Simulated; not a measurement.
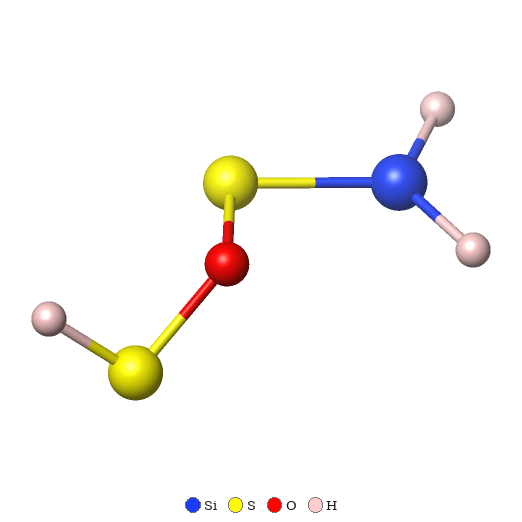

State: charge +1, singlet. Computed geometry: PBE0-D4/def2-TZVP optimisation. No frequency run is at hand to confirm it as a minimum. Level of theory: RKS PBE0-D4/def2-TZVPP.

Question: Estimate the HOMO–LUMO gap.

Answer: 3.46 eV.

Question: What is the HOMO energy (Kohn–Sham orbital)?

Answer: −11.92 eV.

Question: Estimate the dispersion correction.

Answer: −14.7 kJ/mol.

Run time: the PBE0-D4/def2-TZVPP run behind this (7 atoms in its input) took 3.1 s on 2 threads of Arm Neoverse V2. The host was shared with other jobs. The program was a development build.
